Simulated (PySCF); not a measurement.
**NMR shielding calculation, with input and output: C$_{5}$H$_{3}$F$_{5}$**

C$_{5}$H$_{3}$F$_{5}$, computed with GIAO PBE0/pcSseg-1 NMR shielding, non-relativistic, gas phase (PySCF 2.14.0).

The geometry comes from this level: GFN2-xTB. It belongs to a series of runs on one base structure; here: PBE0/pcSseg-1; guess vsap; aux def2-universal-jkfit. Figures and captions count atoms from 1; the log counts them from 0 in places.

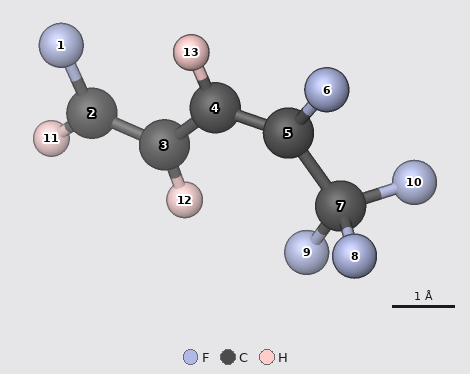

**Figure 1.** The input geometry (ball-and-stick view, seen at a tilt; atoms are numbered from 1 in the order of the input).

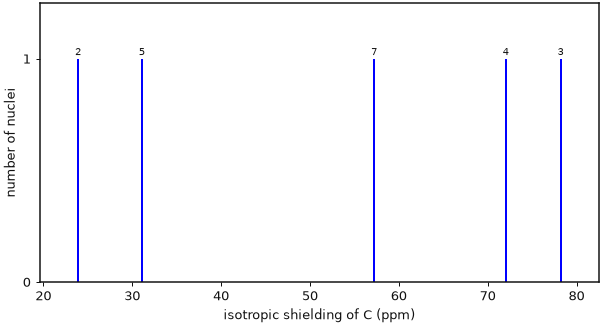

**Figure 2.** Isotropic shieldings of the carbon nuclei in this fixed geometry, labelled by atom number; shielding grows to the right, so chemical shift grows to the left. The least shielded is C2 (23.9 ppm), the most shielded C3 (78.2 ppm).

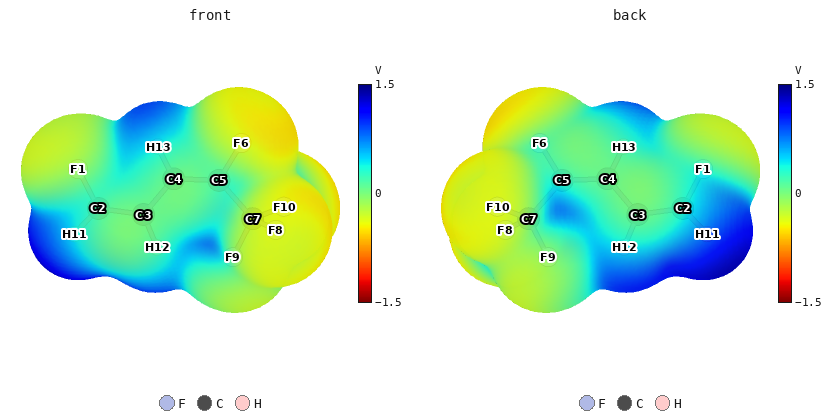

**Figure 3.** The molecular electrostatic potential painted on the density surface at 0.001 e/bohr³, seen at a tilt and from behind; the colour scale runs from red (negative) to blue (positive).

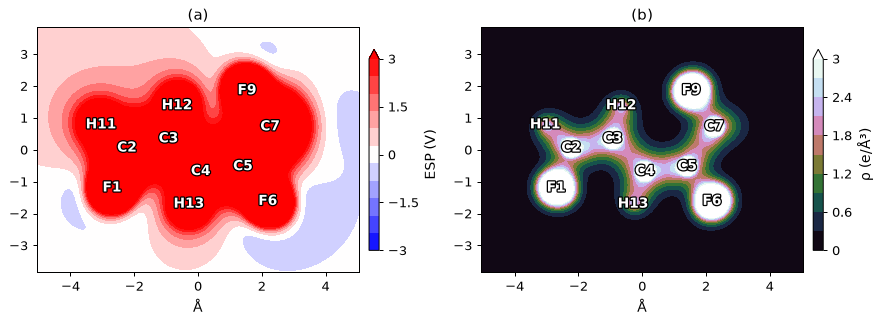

**Figure 4.** (a) molecular electrostatic potential; (b) electron density on the plane of atoms C3, C2 and H11. C–C (1.33 Å): ρ at the midpoint is about 2.3 e/Å³. C–C (1.44 Å): ρ is about 1.9 e/Å³ halfway.

These pictures come from the run below.

**Input**
```
{"job": {"kind": "nmr", "xc": "PBE0", "basis": "pcSseg-1", "pop": false, "scf": {"guess": "vsap", "aux": "def2-universal-jkfit"}}, "charge": 0, "multiplicity": 1}
F      2.986260     1.004161    -0.758700
C      2.485600    -0.177536    -0.397444
C      1.192759    -0.357542    -0.127437
C      0.237637     0.717029    -0.207391
C     -1.073289     0.669859     0.032993
F     -1.808229     1.792163    -0.096542
C     -1.962403    -0.477145     0.452740
F     -2.930358    -0.704369    -0.445904
F     -1.305762    -1.633596     0.604966
F     -2.570016    -0.227074     1.620946
H      3.243079    -0.945593    -0.354027
H      0.871893    -1.344582     0.156629
H      0.628442     1.684711    -0.498558
```

The first line tells a small driver script what to run in PySCF; the rest is the geometry in Å.

Launch command:
```bash
OMP_NUM_THREADS=1 python <driver script> task.json out
```

**Output**
```
final grid: 130176 points
cycle   1  E = -689.9447405325  dE =  6.823e-02  |g| = 1.777e+00  |ddm| = 2.921e+00
cycle   2  E = -688.6424562682  dE =  1.302e+00  |g| = 3.238e+00  |ddm| = 4.064e+00
cycle   3  E = -690.7105693184  dE = -2.068e+00  |g| = 5.032e-01  |ddm| = 2.799e+00
cycle   4  E = -690.7460557518  dE = -3.549e-02  |g| = 2.188e-01  |ddm| = 5.603e-01
cycle   5  E = -690.7515231389  dE = -5.467e-03  |g| = 9.225e-02  |ddm| = 1.925e-01
cycle   6  E = -690.7534536836  dE = -1.931e-03  |g| = 1.459e-02  |ddm| = 8.172e-02
cycle   7  E = -690.7535004906  dE = -4.681e-05  |g| = 6.578e-03  |ddm| = 1.737e-02
cycle   8  E = -690.7535097984  dE = -9.308e-06  |g| = 1.171e-03  |ddm| = 4.968e-03
cycle   9  E = -690.7535100573  dE = -2.589e-07  |g| = 4.702e-04  |ddm| = 1.057e-03
cycle  10  E = -690.7535100995  dE = -4.222e-08  |g| = 8.932e-05  |ddm| = 4.520e-04
cycle  11  E = -690.7535101011  dE = -1.641e-09  |g| = 3.509e-05  |ddm| = 9.387e-05
cycle  12  E = -690.7535101014  dE = -2.742e-10  |g| = 1.062e-05  |ddm| = 3.498e-05
converged SCF energy = -690.7535101014

GIAO shielding tensors (ppm)
atom      isotropic    diamagn.    paramagn.     s11        s22        s33       span
  0 F      284.412     474.401    -189.989    169.376    246.551    437.308    267.933
  1 C       23.908     246.118    -222.210    -65.426     55.832     81.317    146.742
  2 C       78.202     256.391    -178.189    -24.565     96.554    162.616    187.181
  3 C       72.026     257.053    -185.027    -22.831     72.534    166.375    189.206
  4 C       31.081     251.496    -220.415    -48.606     64.334     77.516    126.122
  5 F      302.403     473.103    -170.699    234.215    314.021    358.974    124.758
  6 C       57.218     240.956    -183.738     47.983     60.701     62.971     14.988
  7 F      248.398     469.206    -220.808    168.955    239.407    336.833    167.878
  8 F      262.787     476.678    -213.891    191.340    250.806    346.216    154.876
  9 F      248.398     469.202    -220.804    168.901    239.390    336.902    168.001
 10 H       24.768      27.886      -3.118     21.695     25.364     27.245      5.550
 11 H       25.479      32.390      -6.912     21.912     23.982     30.541      8.629
 12 H       24.637      30.896      -6.259     21.291     23.017     29.604      8.313
```

**Key numbers**

```tsv
quantity	value
outcome	converged
total energy	−690.753510 hartree
HOMO	−7.33 eV
LUMO	−1.64 eV
dipole moment	2.57 D
isotropic shielding, F	248.4 to 302.4 ppm
isotropic shielding, C	23.9 to 78.2 ppm
isotropic shielding, H	24.6 to 25.5 ppm
hardware	1 CPU thread, shared host
wall time	22 s
peak memory	0.75 GiB
```

**Notes**

Settings chosen away from the usual ones: PBE0/pcSseg-1; guess vsap; aux def2-universal-jkfit.

Hardware: one thread of Intel Xeon 6975P-C. The machine was shared with other jobs.
